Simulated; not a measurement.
# Si24H8O slab: relaxing the atoms and phonons

The task, for Si24H8O slab: 2 runs in a chain (relaxing the atoms and phonons).

Method: DFT PBE, scalar-relativistic, plane waves, PAW.

## 1. The structure to begin with

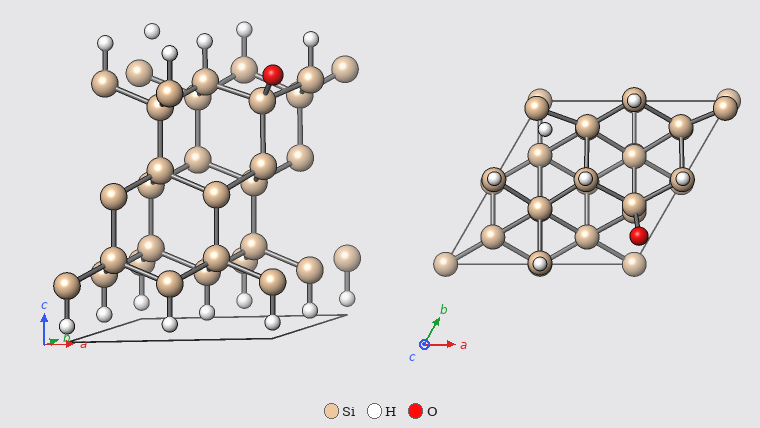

Start, viewed from the side (left, normal up) and from above (right); silicon light orange, hydrogen white, oxygen red. Atoms on the faces are drawn again on the opposite ones.

Structure file:

```cif
data_structure
_symmetry_space_group_name_H-M 'P 1'
_symmetry_Int_Tables_number 1
_cell_length_a 7.6806
_cell_length_b 7.6806
_cell_length_c 25.0551
_cell_angle_alpha 90.000
_cell_angle_beta 90.000
_cell_angle_gamma 60.000
_cell_volume 1280.02
loop_
_atom_site_label
_atom_site_type_symbol
_atom_site_fract_x
_atom_site_fract_y
_atom_site_fract_z
_atom_site_occupancy
Si1 Si 0.00000 0.00000 0.35921 1
Si2 Si 0.50000 0.00000 0.35921 1
Si3 Si 0.00000 0.50000 0.35921 1
Si4 Si 0.50000 0.50000 0.35921 1
Si5 Si 0.16667 0.16667 0.39050 1
Si6 Si 0.66667 0.16667 0.39050 1
Si7 Si 0.16667 0.66667 0.39050 1
Si8 Si 0.66667 0.66667 0.39050 1
Si9 Si 0.16605 0.16773 0.48464 1
Si10 Si 0.66622 0.16773 0.48464 1
Si11 Si 0.16645 0.66709 0.48439 1
Si12 Si 0.67009 0.65982 0.48537 1
Si13 Si 0.83736 0.32529 0.52041 1
Si14 Si 0.33274 0.33453 0.51640 1
Si15 Si 0.83205 0.83393 0.51496 1
Si16 Si 0.33402 0.83393 0.51496 1
Si17 Si 0.81815 0.36369 0.61636 1
Si18 Si 0.32922 0.34156 0.61048 1
Si19 Si 0.82636 0.84319 0.60821 1
Si20 Si 0.33046 0.84319 0.60821 1
Si21 Si 0.00566 0.95515 0.64129 1
Si22 Si 0.49593 0.00813 0.64146 1
Si23 Si 0.99638 0.51820 0.64103 1
Si24 Si 0.48542 0.51820 0.64103 1
H1 H 0.11438 0.82577 0.70748 1
H2 H 0.49899 0.00202 0.70140 1
H3 H 0.99606 0.52438 0.70097 1
H4 H 0.47957 0.52438 0.70097 1
H5 H 0.00000 0.00000 0.29934 1
H6 H 0.50000 0.00000 0.29934 1
H7 H 0.00000 0.50000 0.29934 1
H8 H 0.50000 0.50000 0.29934 1
O1 O 0.93917 0.17241 0.66050 1
```

## 2. Relaxing the atoms: Si24H8O slab, no spin

input.yaml

```yaml
crystal:
  lattice:
    - [7.680594, 0.0, 0.0]
    - [3.840297, 6.651589, 0.0]
    - [0.0, 0.0, 25.055076]
  atoms:
    - { symbol: Si, position: [0.0, 0.0, 0.359209] }
    - { symbol: Si, position: [0.5, 0.0, 0.359209] }
    - { symbol: Si, position: [0.0, 0.5, 0.359209] }
    - { symbol: Si, position: [0.5, 0.5, 0.359209] }
    - { symbol: Si, position: [0.166667, 0.166667, 0.390496] }
    - { symbol: Si, position: [0.666667, 0.166667, 0.390496] }
    - { symbol: Si, position: [0.166667, 0.666667, 0.390496] }
    - { symbol: Si, position: [0.666667, 0.666667, 0.390496] }
    - { symbol: Si, position: [0.166052, 0.167731, 0.484643] }
    - { symbol: Si, position: [0.666217, 0.167731, 0.484643] }
    - { symbol: Si, position: [0.166455, 0.66709, 0.484389] }
    - { symbol: Si, position: [0.670087, 0.659825, 0.485372] }
    - { symbol: Si, position: [-0.162643, 0.325286, 0.520409] }
    - { symbol: Si, position: [0.332737, 0.334525, 0.516395] }
    - { symbol: Si, position: [-0.167945, 0.833926, 0.514956] }
    - { symbol: Si, position: [0.334019, 0.833926, 0.514956] }
    - { symbol: Si, position: [-0.181847, 0.363695, 0.616362] }
    - { symbol: Si, position: [0.329218, 0.341563, 0.610477] }
    - { symbol: Si, position: [-0.173641, 0.843186, 0.608213] }
    - { symbol: Si, position: [0.330456, 0.843186, 0.608213] }
    - { symbol: Si, position: [0.005662838, -0.0448523523, 0.6412918986] }
    - { symbol: Si, position: [0.495934, 0.008132, 0.641456] }
    - { symbol: Si, position: [-0.003623, 0.518204, 0.641032] }
    - { symbol: Si, position: [0.48542, 0.518204, 0.641032] }
    - { symbol: H, position: [0.1143759669, -0.174231783, 0.7074810214] }
    - { symbol: H, position: [0.49899, 0.002021, 0.701399] }
    - { symbol: H, position: [-0.003945, 0.524375, 0.700971] }
    - { symbol: H, position: [0.479569, 0.524375, 0.700971] }
    - { symbol: H, position: [0.0, 0.0, 0.299341] }
    - { symbol: H, position: [0.5, 0.0, 0.299341] }
    - { symbol: H, position: [0.0, 0.5, 0.299341] }
    - { symbol: H, position: [0.5, 0.5, 0.299341] }
    - { symbol: O, position: [-0.0608282784, 0.1724124237, 0.6604973485] }
scf:
  occupations: { method: fixed }
output:
  forces: true
  write_density: true
  write_potential: true
  elf: true
  volumetric_format: npy
hamiltonian:
  xc: pbe
kpoints:
  mp_grid: { grid: [3, 3, 1] }
efield:
  axis: 3
  dipole_correction: true
relax:
  f_tol: 0.008
  max_steps: 150
  constraints: [{ sites: [0, 1, 2, 3, 4, 5, 6, 7, 28, 29, 30, 31] }]
```

The run is started by

```sh
$ dft run input.yaml --threads 8 --pin off --max-ram 15360MiB --backend cpu --events-out ev --progress --plain --runs-dir out
```

The program printed:

```text
Warning: RAYON_NUM_THREADS=8 ignored (pool sized by the plan → 8); use --threads N
Engine: dft, x86_64-unknown-linux-gnu
Pseudopotentials: kind: paw
Pseudopotential: Si, paw, valence charge 4, recommended cutoff 420 eV (normal), Si.paw
Pseudopotential: H, paw, valence charge 1, recommended cutoff 420 eV (normal), H.paw
Pseudopotential: O, paw, valence charge 6, recommended cutoff 420 eV (normal), O.paw
Functional definition: PBE
  parameter kappa = 0.804
  parameter beta = 0.06672455060314922
  exchange = pbe_x(kappa = kappa, mu = beta*pi^2/3)
  correlation = pbe_c(beta = beta)
Crystal: 33 atoms, lattice volume = 1280.018 Å³
Basis set: ecut = 420 eV, 24965 PW (Γ), exchange–correlation on 108×108×360 points (8 copies of the dense FFT grid, shifted against one another)
Bands: 88, of which v1, the nominal top of the filled ones, is band 55 counted from 1 (54 counted from 0)
Symmetry: 1 space group operations
Space group: P1 (ITA 1), of the structure as read, at distance tolerance 1.1e-4 Å
k-points: 5 of 9 (time reversal used)
Non-local potential: Si, projectors of the file, l = 0: 2, l = 1: 2, l = 2: 2
Non-local potential: H, projectors of the file, l = 0: 2, l = 1: 1
Non-local potential: O, projectors of the file, l = 0: 2, l = 1: 2, l = 2: 1
PAW form: soft (Blöchl's): semilocal exchange-correlation on the pseudo side does not see the compensation charge
PAW one-centre angular grid: Si, 110 points (default); XC on 64 Gauss nodes
PAW one-centre angular grid: H, 110 points (default); XC on 64 Gauss nodes
PAW one-centre angular grid: O, 110 points (default); XC on 64 Gauss nodes
Initial density: superposition of atomic densities (neutral atoms: chi_scale 0, normalization atom), corrected by the library's trained network
Initial wavefunctions: pseudopotential atomic-orbital guess
Functional: x = pbe(κ = 0.804, μ = 0.2195149727645171), c = pbe(β = 0.06672455060314922)
SCF iter   1: F=—  HF=-15951.921544 eV  |F-HF|=—  |Δ(HF+E_count)|=         —  Δρ=1.91e-3  dr2=3.81e-1  ethr=1.77e-3  p=-0.175 e·Å  D=-2.48e-2 V/Å  ΔV_dip=0.62 eV  dr2_dipole=8.68e-3  V_vac-E_F(+/−)=5.07/4.45 eV  ⟨swp⟩=5.4  Hψ=1808  notcnv=0  defer=141
efield: sawtooth ramp at fractional position 0.9534 (placed from the atoms, in the widest stretch of the axis that holds none; the zero of the levels goes with the place), width 0.1000; the density the first Hamiltonian is built on has a dipole p = -0.175 e·Å; the dipole correction subtracts the counter field D = -2.48e-2 V/Å, which shifts the + side's vacuum level by +0.62 eV against the − side's; the planar-averaged density in the ramp window peaks in size at 6.0e-6 e/Å³
preconditioner: auto → Resta (q_TF=auto, 1.812 Å⁻¹)  ε∞=2.6  [insulator: Δε(μ)=1.057 eV  Ē_g=8.426 eV  n_scr=134 (ndim 8)  ℏωp=10.8 eV  f_vac=0.526  ε∞_Penn≈2.6  vacuum switching on, ρ_ref=5.1e-3 e/Å³]
SCF iter   2: F=—  HF=-15951.873241 eV  |F-HF|=—  |Δ(HF+E_count)|=   4.83e-2  Δρ=1.02e-3  dr2=5.01e-2  ethr=3.46e-4  p=-0.108 e·Å  D=-1.52e-2 V/Å  ΔV_dip=0.38 eV  dr2_dipole=4.43e-3  V_vac-E_F(+/−)=5.25/4.87 eV  ⟨swp⟩=3.4  Hψ=572  notcnv=0  defer=155
density mixer auto → msr1: gapped (density of states about μ 0.09 of a free-electron gas's, 134 screened modes)
SCF iter   3: F=—  HF=-15951.867888 eV  |F-HF|=—  |Δ(HF+E_count)|=   5.35e-3  Δρ=4.58e-4  dr2=3.62e-3  ethr=4.56e-5  p=-0.142 e·Å  D=-2.01e-2 V/Å  ΔV_dip=0.50 eV  dr2_dipole=5.42e-4  V_vac-E_F(+/−)=5.27/4.77 eV  ⟨swp⟩=3.0  Hψ=459  notcnv=0  defer=155
SCF iter   4: F=—  HF=-15951.869258 eV  |F-HF|=—  |Δ(HF+E_count)|=   1.37e-3  Δρ=2.26e-4  dr2=2.07e-3  ethr=3.29e-6  p=-0.124 e·Å  D=-1.76e-2 V/Å  ΔV_dip=0.44 eV  dr2_dipole=6.38e-4  V_vac-E_F(+/−)=5.25/4.80 eV  ⟨swp⟩=2.6  Hψ=562  notcnv=0  defer=155
SCF iter   5: F=—  HF=-15951.869644 eV  |F-HF|=—  |Δ(HF+E_count)|=   3.86e-4  Δρ=7.71e-5  dr2=1.29e-4  ethr=1.88e-6  p=-0.136 e·Å  D=-1.92e-2 V/Å  ΔV_dip=0.48 eV  dr2_dipole=2.08e-5  V_vac-E_F(+/−)=5.29/4.81 eV  ⟨swp⟩=2.4  Hψ=470  notcnv=0  defer=155
SCF iter   6: F=—  HF=-15951.869584 eV  |F-HF|=—  |Δ(HF+E_count)|=   6.03e-5  Δρ=3.85e-5  dr2=1.83e-5  ethr=1.17e-7  p=-0.134 e·Å  D=-1.89e-2 V/Å  ΔV_dip=0.47 eV  dr2_dipole=2.52e-7  V_vac-E_F(+/−)=5.29/4.81 eV  ⟨swp⟩=2.0  Hψ=708  notcnv=0  defer=155
SCF iter   7: F=—  HF=-15951.869591 eV  |F-HF|=—  |Δ(HF+E_count)|=   6.59e-6  Δρ=1.46e-5  dr2=3.16e-6  ethr=1.66e-8  p=-0.134 e·Å  D=-1.90e-2 V/Å  ΔV_dip=0.47 eV  dr2_dipole=5.52e-9  V_vac-E_F(+/−)=5.29/4.81 eV  ⟨swp⟩=2.0  Hψ=583  notcnv=0  defer=155
SCF iter   8: F=-15951.869592 eV  HF=-15951.869592 eV  |F-HF|=1.38e-7  |Δ(HF+E_count)|=   1.19e-6  Δρ=3.43e-6  dr2=2.00e-7  ethr=1.45e-9  p=-0.134 e·Å  D=-1.90e-2 V/Å  ΔV_dip=0.48 eV  dr2_dipole=4.09e-10  V_vac-E_F(+/−)=5.29/4.81 eV  ⟨swp⟩=11.0  Hψ=3082  notcnv=0
SCF 1 converged in 8 iterations: F = -15951.869592 eV  dr2 = 2.00e-7
relax step   1: F+E_penalty+E_count = -15951.86959189 eV  Δ(F+E_penalty+E_count) = +0.000e0 eV  max|allowed force component| = 3.917e0 eV/Å  Δτ_max = 0.0000 Å  (8 SCF iters, dr2 threshold 1.60e-6 eV, accepted)
[... from here on, the SCF cycles and remarks between the steps are left out, and one step in 2 is shown ...]
relax step   2: F+E_penalty+E_count = -15953.10780058 eV  Δ(F+E_penalty+E_count) = -1.238e0 eV  max|allowed force component| = 1.826e0 eV/Å  Δτ_max = 0.1953 Å  (5 SCF iters, dr2 threshold 1.00e-4 eV, accepted)
relax step   4: F+E_penalty+E_count = -15953.25359859 eV  Δ(F+E_penalty+E_count) = -4.935e-2 eV  max|allowed force component| = 2.909e-1 eV/Å  Δτ_max = 0.1737 Å  (6 SCF iters, dr2 threshold 1.00e-4 eV, accepted)
relax step   6: F+E_penalty+E_count = -15953.27062406 eV  Δ(F+E_penalty+E_count) = -5.346e-3 eV  max|allowed force component| = 4.106e-2 eV/Å  Δτ_max = 0.0716 Å  (6 SCF iters, dr2 threshold 4.05e-6 eV, accepted)
relax step   8: F+E_penalty+E_count = -15953.27136226 eV  Δ(F+E_penalty+E_count) = -3.144e-5 eV  max|allowed force component| = 1.251e-2 eV/Å  Δτ_max = 0.0063 Å  (6 SCF iters, accepted)
relax step  10: F+E_penalty+E_count = -15953.27150319 eV  Δ(F+E_penalty+E_count) = -2.411e-5 eV  max|allowed force component| = 2.641e-3 eV/Å  Δτ_max = 0.0151 Å  (6 SCF iters, accepted)
NSCF: frozen V_eff on 5 k-points
[... 1 line left out ...]
WARN: The output density's exchange-correlation potential varies sharply where the density is thin. Do not read a vacuum level from v_tot or v_xc, or from such a field of the output density. On a cell that repeats whose density bears no net charge and no dipole along the vacuum's axis use v_es (v_loc + v_h of the components); under efield.dipole_correction with no amplitude use v_es + v_field, which holds any external_charges[].barrier, or the levels of the report's work_function block, which leave it out; under a non-zero efield.amplitude the vacuum is tilted and has no level; on a cell that repeats and bears such a dipole with no correction it is tilted too, and efield.dipole_correction with no amplitude gives each side of its ramp a level where efield: is served; in a cell that repeats whose density bears a net charge (total_charge, or a fill off its count) it is curved and has none; of a slab under crystal.periodic whose density bears no net charge use v_es, which has a level on each side, short of where the two are joined; of another it falls or rises all the way out and has none; of a slab beside external_charges read slab_vacuum_level instead, which it has where they leave it neutral. The grid or the basis barely resolves most such structure, and the values can differ between equally converged runs; as a rule a tighter scf.convergence.dr2_threshold does not remove it. Where the density itself ripples (under the LDA too) a higher basis.ecutwfc lessens it. The files hold the spikes' plane waves up to the density's cutoff. Files: v_tot_of_output_density and the like, and their columns of v_z.tsv (output.write_potential); v_xc_of_output_density and the like, and their columns of v_comp_z.tsv (output.write_potential_components). Measured: with its Gaussian average of σ = 0.25 Å subtracted twice, the exchange-correlation potential is over 0.1 eV at 695 of the grid points where the equally averaged density (valence and model cores) is under 1e-3 e/Å³, and 0.250 eV at the most among them, at an averaged density of 8.4e-4 e/Å³. The input density's (outcome.potential() and, of a run that writes arrays, v_tot and v_xc) is over 0.1 eV, so measured, at 693 points of its own thin density, 0.249 eV at the most. See output.write_potential in the manual, Limitations
SCF converged after 6 iterations
Stability not checked: this state was not tested for a lower state beside it, because the mixer in use, unlike msr1, does not test its closes by its own steps (another_mixer; see scf.mixing.algorithm and scf.lower_state_search)
Free energy (F): -15953.271503 eV
Harris-Foulkes:  -15953.271503 eV  (|F-HF|=1.94e-8)
Internal energy: -15953.271503 eV  (E = F + TS)
E sigma→0 (E₀):  -15953.271503 eV
Fermi energy:    -0.616436 eV
Dipole field:    D = -0.008655 V/Å  (p = -0.061222 e·Å, saw-weighted, corrected)
Work function:   Φ+ = 5.0086 eV   Φ− = 4.7918 eV
Levels:          The Fermi level and band energies are counted from a zero that moves with the ramp; work functions are not
--- Per-component energies (eV) ---
  E_band       = -634.681287
  E_kinetic    = 1257.274848
  E_local      = -32293.357818  (includes V_loc(G=0)·N_el)
  E_nonlocal   = 684.528047
  E_hartree    = 15562.830287
  E_xc         = -1468.913909
  E_vxc        = -1306.627261  (∫ρ·V_xc dr)
  E_paw        = -12471.099878  (= ΣΔE_a)
  E_vpaw       = -102.309284  (= ΣTr[D̂ρ^β])
  E_aug_tail   = -0.007107  (compensation charges beyond the density's cutoff)
  E_efield     = 0.000265  (sawtooth field / dipole correction)
  E_vefield    = 0.153265  (∫n·V_field dr)
  E_ewald      = 12775.473763
  E_smearing   = -0.000000  (= −TS)
  E_closure    = -0.000000  (closes the sum)
  Σ components = -15953.271503   (vs F -15953.271503, Δ=0.00e0)
--- Forces (eV/Å), atoms counted from 1 ---
  atom   1  Si     0.00014247    -0.00629499     0.16448857
  atom   2  Si     0.00005777     0.02891825     0.24661982
  atom   3  Si    -0.00503087    -0.00675565     0.12562458
  atom   4  Si     0.00571023    -0.00676870     0.12513040
  atom   5  Si    -0.04196260     0.07331548    -0.11383814
  atom   6  Si     0.04128356     0.07384687    -0.11322276
  atom   7  Si    -0.00044453    -0.00351064    -0.17082684
  atom   8  Si    -0.00112367    -0.14637361     0.00428215
  atom   9  Si    -0.00090202     0.00134808     0.00024420
  atom  10  Si    -0.00007860     0.00017729    -0.00047667
  atom  11  Si     0.00072802    -0.00027187     0.00018213
  atom  12  Si     0.00243460    -0.00264129     0.00132347
  atom  13  Si     0.00095803     0.00159996    -0.00044670
  atom  14  Si     0.00028216    -0.00089938     0.00020146
  atom  15  Si     0.00121487     0.00089042    -0.00033134
  atom  16  Si    -0.00052141     0.00103372    -0.00147659
  atom  17  Si     0.00139443    -0.00134511    -0.00175874
  atom  18  Si    -0.00102217     0.00211301    -0.00078436
  atom  19  Si    -0.00117687     0.00044983     0.00142134
  atom  20  Si     0.00096119    -0.00121453    -0.00031062
  atom  21  Si    -0.00004970     0.00129482    -0.00261183
  atom  22  Si     0.00048605     0.00013677     0.00027560
  atom  23  Si     0.00073862    -0.00145094    -0.00046840
  atom  24  Si    -0.00180719     0.00071574     0.00212280
  atom  25  H     -0.00031371    -0.00150576     0.00044953
  atom  26  H     -0.00039723     0.00033851     0.00030992
  atom  27  H     -0.00054138    -0.00040712    -0.00008796
  atom  28  H      0.00030356    -0.00084292     0.00062624
  atom  29  H     -0.00011630     0.00143346    -0.06720760
  atom  30  H     -0.00004008    -0.02106847    -0.05728176
  atom  31  H      0.00572524     0.00666772    -0.07174802
  atom  32  H     -0.00622798     0.00666496    -0.07181128
  atom  33  O     -0.00067800     0.00040588     0.00133375
  max |Σ_I F_I| component: 5.36e-5 eV/Å
--- Band table (eV; the first three rows and the last of 5) ---
[... 4 lines left out ...]
--- Relaxed structure (10 steps of the walk, 10 accepted, 0 SCFs on fresh bases) ---
  F+E_penalty+E_count = -15953.27150319 eV   max|allowed force component| = 2.641e-3 eV/Å
  atoms:
    - { symbol: Si, position: [0.0, 0.0, 0.359209] }
    - { symbol: Si, position: [0.49999999999999994, 0.0, 0.359209] }
    - { symbol: Si, position: [-2.7755575615628914e-17, 0.5, 0.359209] }
    - { symbol: Si, position: [0.5, 0.5, 0.359209] }
    - { symbol: Si, position: [0.166667, 0.166667, 0.390496] }
    - { symbol: Si, position: [0.6666669999999999, 0.166667, 0.390496] }
    - { symbol: Si, position: [0.1666669999999999, 0.6666670000000001, 0.390496] }
    - { symbol: Si, position: [0.6666669999999998, 0.6666670000000001, 0.390496] }
    - { symbol: Si, position: [0.16600873647342512, 0.16774425126921852, 0.484643179357862] }
    - { symbol: Si, position: [0.6661451691876651, 0.1677736137264735, 0.4846465820998508] }
    - { symbol: Si, position: [0.16632559737519115, 0.667147626416541, 0.4843888419598415] }
    - { symbol: Si, position: [0.6699367823038194, 0.6598653488214313, 0.4853704045214193] }
    - { symbol: Si, position: [-0.16270508283527235, 0.3253264487624211, 0.5204127757366893] }
    - { symbol: Si, position: [0.33264997215048814, 0.33458444608746796, 0.5163955770716311] }
    - { symbol: Si, position: [-0.1680842026500758, 0.8339576880033128, 0.5149488289412034] }
    - { symbol: Si, position: [0.3339070017562963, 0.8339600042915039, 0.5149665180114005] }
    - { symbol: Si, position: [-0.18188262907326352, 0.3638134107818893, 0.6163693261402162] }
    - { symbol: Si, position: [0.32916459353129895, 0.34163302304004817, 0.6104778713874055] }
    - { symbol: Si, position: [-0.17369532986561118, 0.8433358787323876, 0.608200984068099] }
    - { symbol: Si, position: [0.33036540744338844, 0.8432939396231246, 0.6082176012583488] }
    - { symbol: Si, position: [0.03017048600685373, -0.06035674399009989, 0.6523327742925215] }
    - { symbol: Si, position: [0.4958894883740358, 0.008204503122748855, 0.6414528067668719] }
    - { symbol: Si, position: [-0.003697904191492629, 0.5183843957353935, 0.6410332200769964] }
    - { symbol: Si, position: [0.4853784175558502, 0.5182873633932372, 0.6410113585800225] }
    - { symbol: H, position: [0.08006775877639793, -0.16020977795782437, 0.7059880851926056] }
    - { symbol: H, position: [0.4990091745134645, 0.0020551595165108614, 0.7013960855296034] }
    - { symbol: H, position: [-0.003904085859394446, 0.5245600162419218, 0.7009729735810948] }
    - { symbol: H, position: [0.47937867585062566, 0.5245068469323872, 0.7009502580926293] }
    - { symbol: H, position: [0.0, 0.0, 0.299341] }
    - { symbol: H, position: [0.49999999999999994, 0.0, 0.299341] }
    - { symbol: H, position: [-2.7755575615628914e-17, 0.5, 0.299341] }
    - { symbol: H, position: [0.5, 0.5, 0.299341] }
    - { symbol: O, position: [-0.09168383275706687, 0.18355828500477295, 0.6630226168280519] }
```

Run time: 35 s. Hardware: 8 threads of Intel Xeon 6975P-C (Granite Rapids), shared host; peak memory 3 GiB.

Step by step:

```csv
step,energy from step 1 (eV/cell),largest force component (eV/Å)
1,0.0000,3.9169
2,-1.2382,1.8261
3,-1.3347,0.7936
4,-1.3840,0.2909
5,-1.3957,0.1736
6,-1.4010,0.0411
7,-1.4017,0.0122
8,-1.4018,0.0125
9,-1.4019,0.0025
10,-1.4019,0.0026
```

Step 1 is the start.

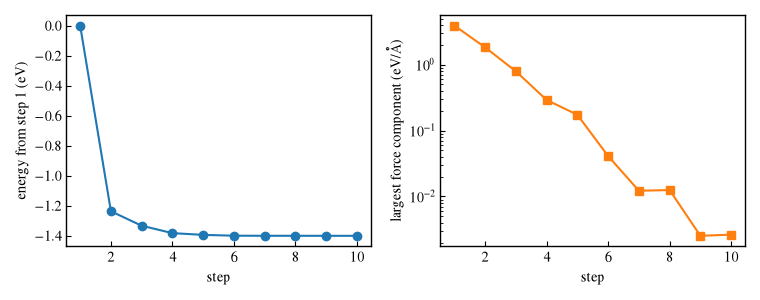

Energy and largest force along the relaxation.

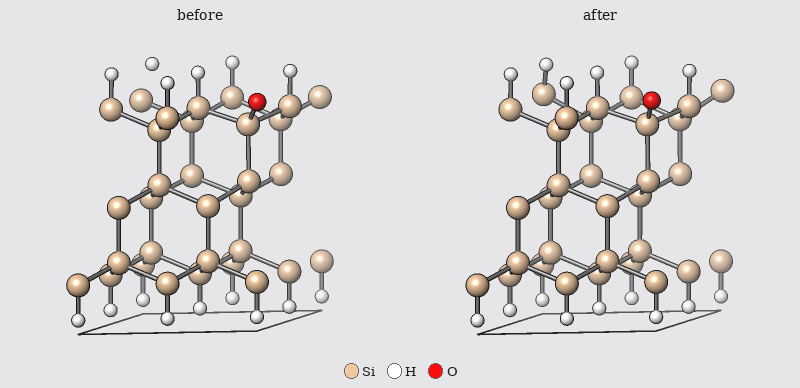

Before and after, at one scale.

The cell repeats along c, and a dipole correction in the vacuum removes the field between the copies.

Atoms 1, 2, 3, 4, 5, 6, 7, 8, 29, 30, 31, 32, counted from 1, stay fixed.

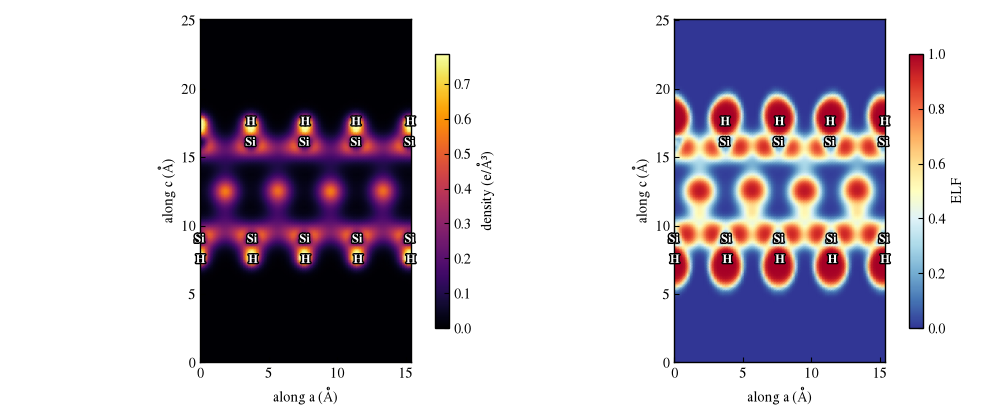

Density (left) and ELF (right) in a lattice plane of the grid's cell (edges 7.68 and 25.06 Å, at 0.518 of the third edge), which holds Si and H. Only atoms in the plane are labelled; the density scale stops at 0.79 e/Å³. Both are smooth fields of the valence electrons: close to the nuclei they are not physical.

Maxima of ELF outside the ion cores: 1.00 at H; 0.98 on the Si–Si line, 1.0 Å from Si; 0.87 beside O, off the lines to its neighbours, 0.6 Å from O.

(Part 1 of 2 ends here.)
